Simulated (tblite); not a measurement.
**Relaxed scan, with input and output: B₄H₉Cl**

B₄H₉Cl (arachno-B4H10 (Cl for H, site b on B)), computed with GFN2-xTB relaxed scan under a harmonic restraint, gas phase (tblite 0.8.0).

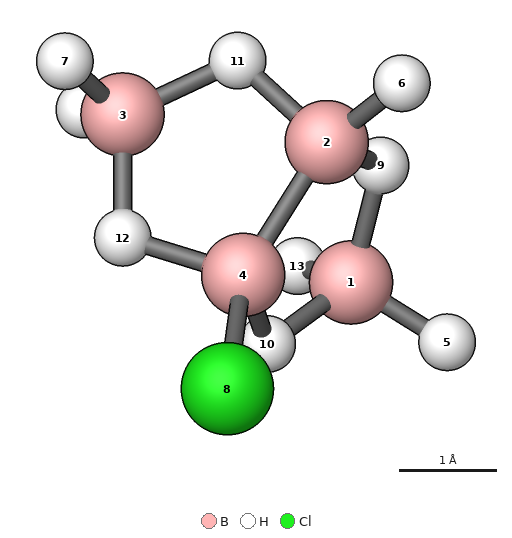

Figure 1. The structure (ball-and-stick view, seen at a tilt; atoms are numbered from 1 in the order of the input).

**Input**
```
{"job": {"xc": "GFN2-xTB", "basis": "xTB", "coordinate": [["d", [8, 0], 1], ["d", [8, 3], -1]], "kind": "drive"}, "charge": 0, "multiplicity": 1}
B      0.113158     1.149219     1.206582
B     -0.408036    -0.847214     0.574299
B     -0.635881    -0.335830    -1.511109
B      1.006160    -0.331754    -0.097308
H      0.578941     1.255513     2.276899
H     -0.715515    -1.802092     1.181181
H     -0.676036    -1.228265    -2.269896
Cl     2.682420    -0.949962    -0.219528
H     -0.783361     0.186895     1.279781
H      1.095612     0.925186     0.371485
H     -1.250698    -0.741612    -0.419417
H      0.622382    -0.016928    -1.346732
H     -0.466443     2.060205     0.742869
H     -1.163382     0.676145    -1.791260
```

The first line tells a small driver script what to run in tblite; the rest is the geometry in Å.

Run on 1 CPU thread, shared host.

Launched with:
```bash
OMP_NUM_THREADS=1 python <driver script> task.json out
```

**Output**
```
point  coordinate     E/eV
  0     -0.855     -382.08324
  1     -0.704     -381.98979
  2     -0.511     -382.29001
  3     -0.354     -382.23970
  4     -0.194     -382.16363
  5     -0.032     -382.06700
```

**Summary**

| quantity | value |
| --- | --- |
| outcome | converged |
| wall time | 0.63 s |
| peak memory | 0.18 GiB |

Hardware: one thread of Arm Neoverse V2. The machine was shared with other jobs.
